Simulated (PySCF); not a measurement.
# CH₁₀O₂PSi₃ (doublet): what the fields show

```yaml
atoms:
  - { symbol: O, position_ang: [1.3735, 0.8456, 0.8662] }
  - { symbol: C, position_ang: [2.5140, 0.2511, 0.4396] }
  - { symbol: O, position_ang: [2.3512, -0.4590, -0.7634] }
  - { symbol: Si, position_ang: [0.8895, -1.0932, -1.0627] }
  - { symbol: P, position_ang: [-0.2519, -0.0306, 0.5567] }
  - { symbol: Si, position_ang: [-2.3008, -1.2672, 0.7805] }
  - { symbol: Si, position_ang: [-0.9070, 1.9338, -0.2827] }
  - { symbol: H, position_ang: [2.9211, -0.4497, 1.1904] }
  - { symbol: H, position_ang: [3.2629, 1.0352, 0.2470] }
  - { symbol: H, position_ang: [0.5770, -0.7182, -2.4352] }
  - { symbol: H, position_ang: [0.8766, -2.5317, -0.7957] }
  - { symbol: H, position_ang: [-3.1303, -0.4224, 1.6349] }
  - { symbol: H, position_ang: [-1.9602, -2.5163, 1.4551] }
  - { symbol: H, position_ang: [-3.0180, -1.5682, -0.4596] }
  - { symbol: H, position_ang: [-0.0857, 2.2963, -1.4385] }
  - { symbol: H, position_ang: [-0.8165, 2.9432, 0.7693] }
  - { symbol: H, position_ang: [-2.3025, 1.7634, -0.7120] }
```

Geometry: GFN2-xTB.

Method: UKS B3LYP, pcH-1 on C H O P Si, non-relativistic, mean-field spin-orbit, GIAO in PySCF.

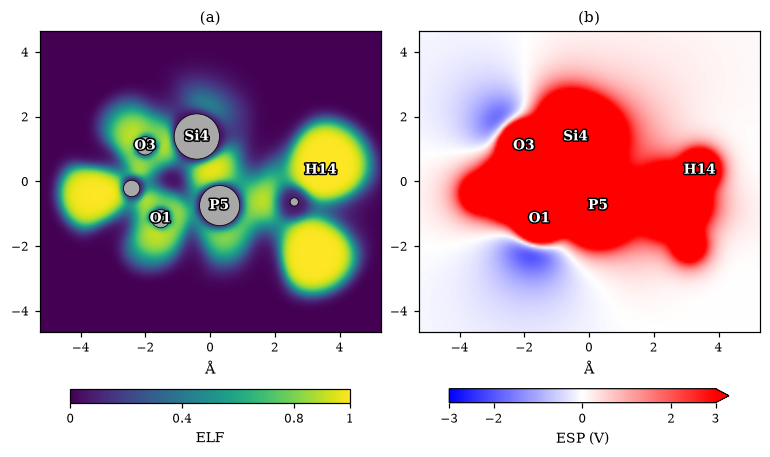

Figure 1. (a) electron localisation function; (b) electrostatic potential on the plane of atoms O3, Si4 and P5. Grey discs cover the atomic cores in the ELF map.

Q: Interpret the plot.

A: The section cuts through O, Si, P and H sites.
Si–O (1.62 Å): the ELF peaks at about 0.85 between the atoms: a polar covalent bond.
P–O (1.87 Å): the ELF peaks at about 0.85 in the valence shell of O, 0.6 Å from its nucleus, and is about 0.60 at the midpoint.
Si–P (2.25 Å): the ELF peaks at about 0.95 between the atoms (localised, covalent bonding).
The ELF also peaks beside O1 and O3, away from the bonds: non-bonding electrons, paired or unpaired.
In this plane, outside the dense part of the molecule, the potential is most negative (−2.0 V) near O1.

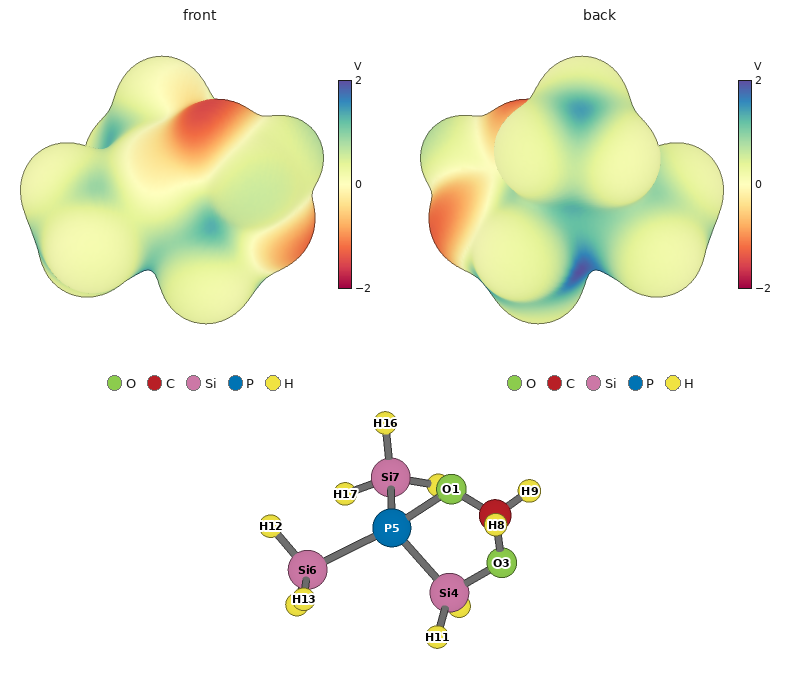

Figure 2. The molecular electrostatic potential painted on the density surface at 0.002 e/bohr³, seen from the front and from behind; red is negative and blue positive. The bare structure is drawn below in the same view.

Q: Where is the surface potential most negative and most positive?

A: The most negative region (about −1.4 V, or −32 kcal/mol for a unit charge) lies over O1, the most positive (about +1.8 V, or +42 kcal/mol for a unit charge) over Si4. O1 is a likely acceptor of a hydrogen bond.

Cost: the PySCF run behind this (17 atoms in its input) took 2.8 min of wall time on one thread of Arm Neoverse V2, with a peak memory of 1.2 GiB. The host was shared with other jobs.
